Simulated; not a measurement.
```sh
dft run in.yaml --threads 2 --pin off --events-out ev --progress --plain --max-ram 4352MiB
```

```yaml
crystal:
  periodic: [false, false, false]
  atoms:
    - {symbol: C, position_ang: [1.337562, -2.125695, 0.662659]}
    - {symbol: Si, position_ang: [0.239606, -0.900166, 0.393426]}
    - {symbol: C, position_ang: [-0.402826, 0.620541, -0.144386]}
    - {symbol: H, position_ang: [-0.956788, 0.695573, -1.074899]}
    - {symbol: H, position_ang: [1.136354, -3.071610, 1.164148]}
    - {symbol: H, position_ang: [-0.506599, 1.456943, 0.539701]}
basis:
  gaussian: {orbitals: "def2-TZVPPD.json"}
total_charge: -1
hamiltonian: {xc: r2scan, dispersion: d4}
```

What structure does this define?

The species is C2H3Si(-). The point group is Cs. Coordination, clear cases only: 1 C bent; 1 Si bent.

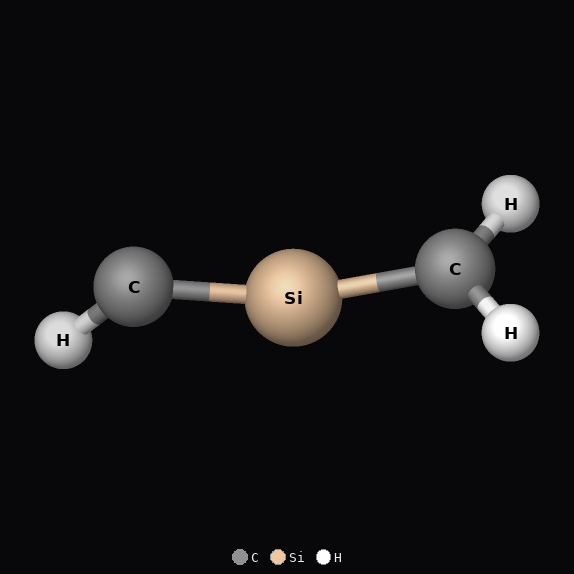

Timing: the r2SCAN-D4/def2-TZVPPD run behind this (6 atoms in its input) needed 2.9 s of wall time on 2 threads of Arm Neoverse V2. The host was shared, so the time is rough. The program was a development build.
